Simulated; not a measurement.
**BiB: how the settings move a single-point run**

Question: which choices in the input matter for BiB? The cell is built on a prototype (rocksalt) and needn't be the phase found in nature.

Computed with an electronic-structure code (reference: DFT, PBEsol, plane waves, PAW, unless a step's input says otherwise).

1 further run of the same task is left out (it didn't finish).

### 1 Starting point

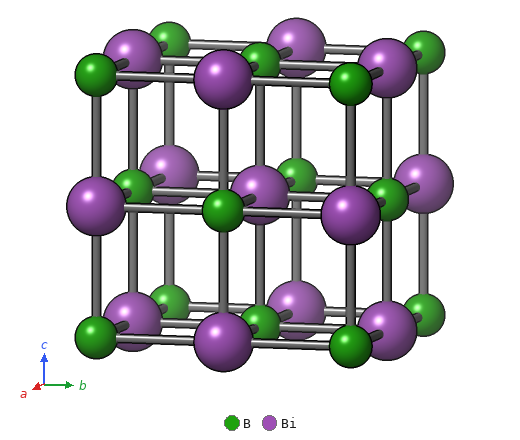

The starting structure, seen slightly off an axis (boron green, bismuth purple). Atoms on the faces are drawn again on the opposite ones. The cell drawn here is the conventional one.

As a file:

```cif
data_structure
_symmetry_space_group_name_H-M 'Fm-3m'
_symmetry_Int_Tables_number 225
_cell_length_a 5.2537
_cell_length_b 5.2537
_cell_length_c 5.2537
_cell_angle_alpha 90.000
_cell_angle_beta 90.000
_cell_angle_gamma 90.000
_cell_volume 145.01
loop_
_atom_site_label
_atom_site_type_symbol
_atom_site_symmetry_multiplicity
_atom_site_Wyckoff_symbol
_atom_site_fract_x
_atom_site_fract_y
_atom_site_fract_z
_atom_site_occupancy
B1 B 4 a 0.00000 0.00000 0.00000 1
Bi1 Bi 4 b 0.50000 0.00000 0.00000 1
```

### 2 The reference run

File input.yaml:

```yaml
crystal:
  lattice:
    - [0.0, 2.6268329274, 2.6268329274]
    - [2.6268329274, 0.0, 2.6268329274]
    - [2.6268329274, 2.6268329274, 0.0]
  atoms:
    - { symbol: B, position: [0.0, 0.0, 0.0] }
    - { symbol: Bi, position: [0.5, 0.5, 0.5] }
kpoints:
  mp_grid: { grid: [6, 6, 6] }
hamiltonian:
  xc: pbesol
scf:
  occupations: { method: fermi_dirac, width: 0.02 }
  n_extra_bands: 4
output:
  forces: true
  stress: true
  eigenvalues: true
```

The run is started by

```sh
$ dft run input.yaml --threads 4 --pin off --max-ram 3686MiB --backend cpu --events-out ev --progress --plain --runs-dir out
```

From the output:

```text
[...]
Basis set: ecut = 420 eV, 725 PW (Γ), exchange–correlation on 50×50×50 points (8 copies of the dense FFT grid, shifted against one another)
[...]
k-points: 16 of 216
[...]
SCF iter   1: F=—  HF=-12392.345812 eV  |F-HF|=—  |Δ(HF+E_count)|=         —  Δρ=5.45e-3  dr2=1.80e-2  ethr=1.77e-3  ⟨swp⟩=5.8  Hψ=1069  notcnv=0
preconditioner: auto → none  [insulator: Δε(μ)=0.102 eV  Ē_g=19.524 eV  σ=0.020 eV  W_gap=0.55  n_scr=14 (ndim 8)  ℏωp=26.2 eV  f_vac=0.000  D(μ)=1.83/eV (n_scr^D=14)  ε∞_Penn≈2.8]
SCF iter   2: F=—  HF=-12392.340183 eV  |F-HF|=—  |Δ(HF+E_count)|=   5.63e-3  Δρ=1.51e-3  dr2=1.18e-3  ethr=1.00e-4  ⟨swp⟩=2.2  Hψ=437  notcnv=0  defer=3
[...]
SCF iter   5: F=-12392.339817 eV  HF=-12392.339817 eV  |F-HF|=1.33e-10  |Δ(HF+E_count)|=   3.66e-6  Δρ=1.46e-5  dr2=5.88e-8  ethr=3.88e-8  ⟨swp⟩=1.8  Hψ=238  notcnv=0  defer=3
SCF iter   6: F=-12392.339817 eV  HF=-12392.339817 eV  |F-HF|=1.64e-11  |Δ(HF+E_count)|=   2.45e-8  Δρ=1.50e-6  dr2=4.72e-10  ethr=3.27e-10  ⟨swp⟩=3.5  Hψ=910  notcnv=0
[...]
SCF converged after 6 iterations
Free energy (F): -12392.339817 eV
[...]
E sigma→0 (E₀):  -12392.338789 eV
[...]
Fermi energy:    12.074428 eV
[...]
  P = ⅓ Tr σ = -2.0910 GPa (-20.910 kbar)
[...]
```

Run time: 0.71 s. Hardware: 4 threads of Arm Neoverse N1, shared host; peak memory 0.28 GiB.

### 3 Variant: dispersion d4

input.yaml, as its differences from that of step 2:

```diff
@@ -12,2 +12,3 @@
   xc: pbesol
+  dispersion: d4
 scf:
```

The run is started by

```sh
$ dft run input.yaml --threads 4 --pin off --max-ram 3686MiB --backend cpu --events-out ev --progress --plain --runs-dir out
```

The program printed:

```text
Warning: RAYON_NUM_THREADS=4 ignored (pool sized by the plan → 4); use --threads N
scf.n_extra_bands = 4 over 9 filled bands (N_el = 18.0): the run solves 13 bands
Engine: dft, aarch64-unknown-linux-gnu
Pseudopotentials: kind: paw
Pseudopotential: B, paw, valence charge 3, recommended cutoff 420 eV (normal), B.paw
Pseudopotential: Bi, paw, valence charge 15, recommended cutoff 420 eV (normal), Bi.paw
Functional definition: PBEsol
  exchange = pbesol_x
  correlation = pbesol_c
Crystal: 2 atoms, lattice volume = 36.252 Å³
Basis set: ecut = 420 eV, 725 PW (Γ), exchange–correlation on 50×50×50 points (8 copies of the dense FFT grid, shifted against one another)
Bands: 13, of which v1, the nominal top of the filled ones, is band 9 counted from 1 (8 counted from 0)
Symmetry: 48 space group operations
Space group: Fm-3m (ITA 225), of the structure as read, at distance tolerance 3.3e-5 Å
k-points: 16 of 216
Non-local potential: B, projectors of the file, l = 0: 2, l = 1: 2, l = 2: 1
Non-local potential: Bi, projectors of the file, l = 0: 2, l = 1: 2, l = 2: 2, l = 3: 2
PAW form: soft (Blöchl's): semilocal exchange-correlation on the pseudo side does not see the compensation charge
PAW frozen core: B, regenerated for the run's functional, and the local potential with it (the file was generated under x = pbe(κ = 0.804, μ = 0.2195149727645171), c = pbe(β = 0.06672455060314922))
PAW frozen core: Bi, regenerated for the run's functional, and the local potential with it (the file was generated under x = pbe(κ = 0.804, μ = 0.2195149727645171), c = pbe(β = 0.06672455060314922))
PAW one-centre angular grid: B, 110 points (default); XC on 64 Gauss nodes
PAW one-centre angular grid: Bi, 590 points (default); XC on 64 Gauss nodes
Initial density: superposition of atomic densities (neutral atoms: chi_scale 0, normalization atom), corrected by the library's trained network
Initial wavefunctions: pseudopotential atomic-orbital guess
Functional: x = pbesol(κ = 0.804, μ = 0.12345679012345678), c = pbesol(β = 0.046)
SCF iter   1: F=—  HF=-12392.846267 eV  |F-HF|=—  |Δ(HF+E_count)|=         —  Δρ=5.45e-3  dr2=1.80e-2  ethr=1.77e-3  ⟨swp⟩=5.8  Hψ=1069  notcnv=0
preconditioner: auto → none  [insulator: Δε(μ)=0.102 eV  Ē_g=19.524 eV  σ=0.020 eV  W_gap=0.55  n_scr=14 (ndim 8)  ℏωp=26.2 eV  f_vac=0.000  D(μ)=1.83/eV (n_scr^D=14)  ε∞_Penn≈2.8]
SCF iter   2: F=—  HF=-12392.840639 eV  |F-HF|=—  |Δ(HF+E_count)|=   5.63e-3  Δρ=1.51e-3  dr2=1.18e-3  ethr=1.00e-4  ⟨swp⟩=2.2  Hψ=437  notcnv=0  defer=3
SCF iter   3: F=—  HF=-12392.840269 eV  |F-HF|=—  |Δ(HF+E_count)|=   3.70e-4  Δρ=4.58e-4  dr2=8.08e-5  ethr=6.58e-6  ⟨swp⟩=2.2  Hψ=389  notcnv=0  defer=3
SCF iter   4: F=—  HF=-12392.840269 eV  |F-HF|=—  |Δ(HF+E_count)|=   2.93e-8  Δρ=1.56e-4  dr2=6.99e-6  ethr=4.49e-7  ⟨swp⟩=2.2  Hψ=283  notcnv=0  defer=3
iter 5 did not close the SCF: its close was put off for the readings that it lacked (scf_convergence_deferred on its scf_iter line)
SCF iter   5: F=-12392.840273 eV  HF=-12392.840273 eV  |F-HF|=1.33e-10  |Δ(HF+E_count)|=   3.66e-6  Δρ=1.46e-5  dr2=5.88e-8  ethr=3.88e-8  ⟨swp⟩=1.8  Hψ=238  notcnv=0  defer=3
SCF iter   6: F=-12392.840273 eV  HF=-12392.840273 eV  |F-HF|=1.64e-11  |Δ(HF+E_count)|=   2.45e-8  Δρ=1.50e-6  dr2=4.72e-10  ethr=3.27e-10  ⟨swp⟩=3.5  Hψ=910  notcnv=0
SCF 1 converged in 6 iterations: F = -12392.840273 eV  dr2 = 4.72e-10
SCF converged after 6 iterations
Free energy (F): -12392.840273 eV
Harris-Foulkes:  -12392.840273 eV  (|F-HF|=1.64e-11)
Internal energy: -12392.838217 eV  (E = F + TS)
E sigma→0 (E₀):  -12392.839245 eV
Entropy (-TS):   -0.002056 eV (-1.028 meV/atom)
Fermi energy:    12.074428 eV
--- Per-component energies (eV) ---
  E_band       = -55.110955
  E_kinetic    = 344.551224
  E_local      = -1380.122649  (includes V_loc(G=0)·N_el)
  E_nonlocal   = 576.469998
  E_hartree    = 437.506067
  E_xc         = -180.199376
  E_vxc        = -179.726677  (∫ρ·V_xc dr)
  E_paw        = -10585.955149  (= ΣΔE_a)
  E_vpaw       = -291.293941  (= ΣTr[D̂ρ^β])
  E_aug_tail   = -0.000454  (compensation charges beyond the density's cutoff)
  E_ewald      = -1604.691886
  E_disp       = -0.500456  (pairwise vdW)
  E_core_change = 0.104463  (= ΣΔE_core)
  E_smearing   = -0.002056  (= −TS)
  E_closure    = -0.000000  (closes the sum)
  Σ components = -12392.840273   (vs F -12392.840273, Δ=0.00e0)
--- Forces (eV/Å), atoms counted from 1 ---
  atom   1  B     -0.00000000     0.00000000     0.00000000
  atom   2  Bi     0.00000000    -0.00000000     0.00000000
  max |Σ_I F_I| component: 6.60e-29 eV/Å
--- Stress (GPa, compression-positive) ---
       -4.295069       0.000000      -0.000000
        0.000000      -4.295069       0.000000
        0.000000       0.000000      -4.295069
  P = ⅓ Tr σ = -4.2951 GPa (-42.951 kbar)
--- Band table (eV; the first three rows and the last of 16) ---
  k-point 0: bands = ["-10.7068", "-10.7068", "-10.7068", "-10.6786", "-10.6786", "-2.1684", "11.9746", "11.9746", "11.9746", "12.2229", "18.6475", "18.6475", "18.6475"]
  k-point 1: bands = ["-10.7045", "-10.7008", "-10.7008", "-10.6746", "-10.6746", "-1.7380", "8.9531", "12.0794", "12.0794", "14.0795", "17.1014", "17.2153", "17.2153"]
  k-point 2: bands = ["-10.7157", "-10.7157", "-10.7013", "-10.6396", "-10.6396", "-0.5137", "5.6400", "12.4884", "12.4884", "14.6203", "15.1569", "15.1569", "15.6459"]
  k-point 15: bands = ["-10.7490", "-10.7162", "-10.6563", "-10.6394", "-10.5994", "1.7738", "6.1800", "6.4445", "7.9953", "12.4893", "17.5344", "17.7341", "20.3096"]
```

Wall time 0.93 s (4 threads of Arm Neoverse N1, shared host); peak memory 0.28 GiB.

The energy moves by -250.2 meV/atom, nearly all of it the dispersion term itself (-250.2 meV/atom); that offset belongs to the model and is no gain or loss of stability; the pressure goes from -2.1 to -4.3 GPa.

### 4 Changing settings: dispersion d3bj

input.yaml, as its differences from that of step 2:

```diff
@@ -12,2 +12,3 @@
   xc: pbesol
+  dispersion: d3bj
 scf:
```

The run is started by

```sh
$ dft run input.yaml --threads 4 --pin off --max-ram 3686MiB --backend cpu --events-out ev --progress --plain --runs-dir out
```

The program printed:

```text
Warning: RAYON_NUM_THREADS=4 ignored (pool sized by the plan → 4); use --threads N
scf.n_extra_bands = 4 over 9 filled bands (N_el = 18.0): the run solves 13 bands
[... 7 set-up lines as earlier in the session ...]
Crystal: 2 atoms, lattice volume = 36.252 Å³
Basis set: ecut = 420 eV, 725 PW (Γ), exchange–correlation on 50×50×50 points (8 copies of the dense FFT grid, shifted against one another)
Bands: 13, of which v1, the nominal top of the filled ones, is band 9 counted from 1 (8 counted from 0)
[... 2 set-up lines as earlier in the session ...]
k-points: 16 of 216
[... 10 set-up lines as earlier in the session ...]
SCF iter   1: F=—  HF=-12393.064504 eV  |F-HF|=—  |Δ(HF+E_count)|=         —  Δρ=5.45e-3  dr2=1.80e-2  ethr=1.77e-3  ⟨swp⟩=5.8  Hψ=1069  notcnv=0
preconditioner: auto → none  [insulator: Δε(μ)=0.102 eV  Ē_g=19.524 eV  σ=0.020 eV  W_gap=0.55  n_scr=14 (ndim 8)  ℏωp=26.2 eV  f_vac=0.000  D(μ)=1.83/eV (n_scr^D=14)  ε∞_Penn≈2.8]
SCF iter   2: F=—  HF=-12393.058876 eV  |F-HF|=—  |Δ(HF+E_count)|=   5.63e-3  Δρ=1.51e-3  dr2=1.18e-3  ethr=1.00e-4  ⟨swp⟩=2.2  Hψ=437  notcnv=0  defer=3
SCF iter   3: F=—  HF=-12393.058506 eV  |F-HF|=—  |Δ(HF+E_count)|=   3.70e-4  Δρ=4.58e-4  dr2=8.08e-5  ethr=6.58e-6  ⟨swp⟩=2.2  Hψ=389  notcnv=0  defer=3
SCF iter   4: F=—  HF=-12393.058506 eV  |F-HF|=—  |Δ(HF+E_count)|=   2.93e-8  Δρ=1.56e-4  dr2=6.99e-6  ethr=4.49e-7  ⟨swp⟩=2.2  Hψ=283  notcnv=0  defer=3
iter 5 did not close the SCF: its close was put off for the readings that it lacked (scf_convergence_deferred on its scf_iter line)
SCF iter   5: F=-12393.058510 eV  HF=-12393.058510 eV  |F-HF|=1.31e-10  |Δ(HF+E_count)|=   3.66e-6  Δρ=1.46e-5  dr2=5.88e-8  ethr=3.88e-8  ⟨swp⟩=1.8  Hψ=238  notcnv=0  defer=3
SCF iter   6: F=-12393.058510 eV  HF=-12393.058510 eV  |F-HF|=1.64e-11  |Δ(HF+E_count)|=   2.45e-8  Δρ=1.50e-6  dr2=4.72e-10  ethr=3.27e-10  ⟨swp⟩=3.5  Hψ=910  notcnv=0
SCF 1 converged in 6 iterations: F = -12393.058510 eV  dr2 = 4.72e-10
SCF converged after 6 iterations
Free energy (F): -12393.058510 eV
Harris-Foulkes:  -12393.058510 eV  (|F-HF|=1.64e-11)
Internal energy: -12393.056454 eV  (E = F + TS)
E sigma→0 (E₀):  -12393.057482 eV
Entropy (-TS):   -0.002056 eV (-1.028 meV/atom)
Fermi energy:    12.074428 eV
--- Per-component energies (eV) ---
  E_band       = -55.110955
  E_kinetic    = 344.551224
  E_local      = -1380.122649  (includes V_loc(G=0)·N_el)
  E_nonlocal   = 576.469998
  E_hartree    = 437.506067
  E_xc         = -180.199376
  E_vxc        = -179.726677  (∫ρ·V_xc dr)
  E_paw        = -10585.955149  (= ΣΔE_a)
  E_vpaw       = -291.293941  (= ΣTr[D̂ρ^β])
  E_aug_tail   = -0.000454  (compensation charges beyond the density's cutoff)
  E_ewald      = -1604.691886
  E_disp       = -0.718692  (pairwise vdW)
  E_core_change = 0.104463  (= ΣΔE_core)
  E_smearing   = -0.002056  (= −TS)
  E_closure    = 0.000000  (closes the sum)
  Σ components = -12393.058510   (vs F -12393.058510, Δ=0.00e0)
--- Forces (eV/Å), atoms counted from 1 ---
  atom   1  B     -0.00000000     0.00000000    -0.00000000
  atom   2  Bi     0.00000000    -0.00000000    -0.00000000
  max |Σ_I F_I| component: 8.28e-29 eV/Å
--- Stress (GPa, compression-positive) ---
       -5.416748       0.000000       0.000000
       -0.000000      -5.416748       0.000000
        0.000000      -0.000000      -5.416748
  P = ⅓ Tr σ = -5.4167 GPa (-54.167 kbar)
--- Band table (eV; the first three rows and the last of 16) ---
  k-point 0: bands = ["-10.7068", "-10.7068", "-10.7068", "-10.6786", "-10.6786", "-2.1684", "11.9746", "11.9746", "11.9746", "12.2229", "18.6475", "18.6475", "18.6475"]
  k-point 1: bands = ["-10.7045", "-10.7008", "-10.7008", "-10.6746", "-10.6746", "-1.7380", "8.9531", "12.0794", "12.0794", "14.0795", "17.1014", "17.2153", "17.2153"]
  k-point 2: bands = ["-10.7157", "-10.7157", "-10.7013", "-10.6396", "-10.6396", "-0.5137", "5.6400", "12.4884", "12.4884", "14.6203", "15.1569", "15.1569", "15.6459"]
  k-point 15: bands = ["-10.7490", "-10.7162", "-10.6563", "-10.6394", "-10.5994", "1.7738", "6.1800", "6.4445", "7.9953", "12.4893", "17.5344", "17.7341", "20.3096"]
```

Wall time 0.88 s (4 threads of Arm Neoverse N1, shared host); peak memory 0.28 GiB.

The energy moves by -359.3 meV/atom, nearly all of it the dispersion term itself (-359.3 meV/atom); that offset belongs to the model and is no gain or loss of stability; the pressure goes from -2.1 to -5.4 GPa.

### 5 Changed: mp_grid.grid [8, 8, 1]

input.yaml, as its differences from that of step 2:

```diff
@@ -9,3 +9,3 @@
 kpoints:
-  mp_grid: { grid: [6, 6, 6] }
+  mp_grid: { grid: [8, 8, 1] }
 hamiltonian:
```

The run is started by

```sh
$ dft run input.yaml --threads 4 --pin off --max-ram 3686MiB --backend cpu --events-out ev --progress --plain --runs-dir out
```

The program printed:

```text
Warning: crystal.symmetry: narrowed to the stabiliser of the k-point mesh — unitary ops 48 → 8; excluded 40 operations that carry a point of the 8×8×1 mesh (shift [0, 0, 0]) off the mesh (the run samples exactly the mesh kpoints.mp_grid names, as under crystal.symmetry.detect: false, and its converged state has the mesh's symmetry, not the crystal's; ε∞, the Born charges and the force constants of a linear response (`dielectric:` by the response, `phonons.method: dfpt`) are averaged over those of the crystal's operations that the state keeps within a tolerance, where `mesh_tensors`, `unaveraged_element` or `gamma_mean_max_change_ev_ang2` stands beside them; a row that `dielectric.field_direction` solves alone is averaged likewise, with nothing beside; a Γ-centred mesh of equal divisions is mapped onto itself by every operation and keeps the whole group, as does a half-shifted one under kpoints.further_shifts: images)
Warning: RAYON_NUM_THREADS=4 ignored (pool sized by the plan → 4); use --threads N
scf.n_extra_bands = 4 over 9 filled bands (N_el = 18.0): the run solves 13 bands
[... 7 set-up lines as earlier in the session ...]
Crystal: 2 atoms, lattice volume = 36.252 Å³
Basis set: ecut = 420 eV, 725 PW (Γ), exchange–correlation on 50×50×50 points (8 copies of the dense FFT grid, shifted against one another)
Bands: 13, of which v1, the nominal top of the filled ones, is band 9 counted from 1 (8 counted from 0)
Symmetry: 8 space group operations
k-points: 21 of 64
[... 10 set-up lines as earlier in the session ...]
SCF iter   1: F=—  HF=-12389.142448 eV  |F-HF|=—  |Δ(HF+E_count)|=         —  Δρ=1.64e-2  dr2=1.40e-1  ethr=1.77e-3  ⟨swp⟩=5.8  Hψ=1414  notcnv=0
preconditioner: auto → Kerker (q_TF=auto, 2.428 Å⁻¹)  [metal: Δε(μ)=0.007 eV  Ē_g=19.080 eV  σ=0.020 eV  W_gap=0.09  n_scr=14 (ndim 8)  ℏωp=26.2 eV  f_vac=0.000  D(μ)=5.75/eV (n_scr^D=112)]
SCF iter   2: F=—  HF=-12389.113581 eV  |F-HF|=—  |Δ(HF+E_count)|=   2.89e-2  Δρ=9.84e-3  dr2=4.82e-2  ethr=7.77e-4  ⟨swp⟩=2.0  Hψ=498  notcnv=0  defer=2
SCF iter   3: F=—  HF=-12389.102249 eV  |F-HF|=—  |Δ(HF+E_count)|=   1.13e-2  Δρ=2.33e-3  dr2=2.47e-3  ethr=2.68e-4  ⟨swp⟩=2.4  Hψ=407  notcnv=0  defer=3
SCF iter   4: F=—  HF=-12389.102402 eV  |F-HF|=—  |Δ(HF+E_count)|=   1.52e-4  Δρ=3.94e-4  dr2=3.36e-5  ethr=1.37e-5  ⟨swp⟩=2.5  Hψ=486  notcnv=0  defer=3
SCF iter   5: F=—  HF=-12389.102430 eV  |F-HF|=—  |Δ(HF+E_count)|=   2.86e-5  Δρ=1.12e-4  dr2=4.83e-6  ethr=1.86e-7  ⟨swp⟩=2.6  Hψ=463  notcnv=0  defer=3
SCF iter   6: F=—  HF=-12389.102431 eV  |F-HF|=—  |Δ(HF+E_count)|=   3.14e-7  Δρ=2.14e-5  dr2=1.67e-7  ethr=2.68e-8  ⟨swp⟩=2.0  Hψ=451  notcnv=0  defer=3
SCF iter   7: F=-12389.102431 eV  HF=-12389.102431 eV  |F-HF|=4.40e-9  |Δ(HF+E_count)|=   1.02e-7  Δρ=5.68e-6  dr2=1.25e-8  ethr=5.56e-10  ⟨swp⟩=6.0  Hψ=1234  notcnv=0
SCF 1 converged in 7 iterations: F = -12389.102431 eV  dr2 = 1.25e-8
SCF converged after 7 iterations
Free energy (F): -12389.102431 eV
Harris-Foulkes:  -12389.102431 eV  (|F-HF|=4.40e-9)
Internal energy: -12389.097862 eV  (E = F + TS)
E sigma→0 (E₀):  -12389.100146 eV
Entropy (-TS):   -0.004569 eV (-2.284 meV/atom)
Fermi energy:    12.427806 eV
--- Per-component energies (eV) ---
  E_band       = -51.377584
  E_kinetic    = 349.887353
  E_local      = -1381.918596  (includes V_loc(G=0)·N_el)
  E_nonlocal   = 575.968840
  E_hartree    = 438.067874
  E_xc         = -180.286197
  E_vxc        = -179.869945  (∫ρ·V_xc dr)
  E_paw        = -10586.229257  (= ΣΔE_a)
  E_vpaw       = -291.579525  (= ΣTr[D̂ρ^β])
  E_aug_tail   = -0.000455  (compensation charges beyond the density's cutoff)
  E_ewald      = -1604.691886
  E_core_change = 0.104463  (= ΣΔE_core)
  E_smearing   = -0.004569  (= −TS)
  E_closure    = 0.000000  (closes the sum)
  Σ components = -12389.102431   (vs F -12389.102431, Δ=0.00e0)
--- Forces (eV/Å), atoms counted from 1 ---
  atom   1  B     -0.00000000    -0.00000000     0.00000000
  atom   2  Bi     0.00000000     0.00000000    -0.00000000
  max |Σ_I F_I| component: 4.97e-29 eV/Å
--- Stress (GPa, compression-positive) ---
       13.600287       3.485364       0.000000
        3.485364      13.600287       0.000000
        0.000000       0.000000       0.571805
  P = ⅓ Tr σ = 9.2575 GPa (92.575 kbar)
--- Band table (eV; the first three rows and the last of 21) ---
  k-point 0: bands = ["-10.8312", "-10.7566", "-10.7424", "-10.6967", "-10.6547", "-2.1297", "12.0914", "12.1467", "12.2796", "12.4691", "18.6590", "18.7266", "18.7513"]
  k-point 1: bands = ["-10.8283", "-10.7606", "-10.7326", "-10.6936", "-10.6536", "-1.8878", "9.9748", "12.2007", "12.2673", "13.9621", "17.6789", "17.7607", "17.8405"]
  k-point 2: bands = ["-10.8241", "-10.7734", "-10.7053", "-10.6909", "-10.6440", "-1.1790", "7.4049", "12.4015", "12.4589", "14.6608", "16.1851", "16.2642", "16.4041"]
  k-point 20: bands = ["-10.8799", "-10.7457", "-10.7121", "-10.6357", "-10.5898", "1.6023", "5.9708", "8.3308", "9.2147", "9.2382", "15.9720", "20.6896", "20.6963"]
```

Wall time 0.99 s (4 threads of Arm Neoverse N1, shared host); peak memory 0.28 GiB.

Changing the k-point mesh moves the energy by +1.62 eV/atom, and the pressure goes from -2.1 to 9.3 GPa. Sampling errors of the energy have no fixed sign.

### 6 A further run, with the input changed

input.yaml, as its differences from that of step 2:

```diff
@@ -14,3 +14,3 @@
   occupations: { method: fermi_dirac, width: 0.02 }
-  n_extra_bands: 4
+  n_extra_bands: 0
 output:
```

The run is started by

```sh
$ dft run input.yaml --threads 4 --pin off --max-ram 3686MiB --backend cpu --events-out ev --progress --plain --runs-dir out
```

The program printed:

```text
Error: inconsistent input (scf.n_extra_bands, scf.occupations.method): n_bands = 9 leaves no empty band above the 9 bands per channel that the deck's 18 electrons occupy, and the occupations search for the Fermi level (a smearing at a finite width, or tetrahedra): a level found among occupied bands alone can fill a metal as an insulator; raise scf.n_extra_bands until at least 10 bands are solved (omitted, it auto-derives to 13) (see scf.n_extra_bands in the input reference)
```

Wall time 0.2 s (4 threads of Arm Neoverse N1, shared host); peak memory 0.081 GiB.

### 7 Reading the log

Nothing was computed: the input was turned down at the start. The line that matters: «inconsistent input (scf.n_extra_bands, scf.occupations.method): n_bands = 9 leaves no empty band above the 9 bands per channel that the deck's 18 electrons occupy ...»

In the input, scf.n_extra_bands is 0. There are no spare bands for the search of the Fermi level.

What to do: set scf.n_extra_bands to 4.

[end of part 1 of 2]
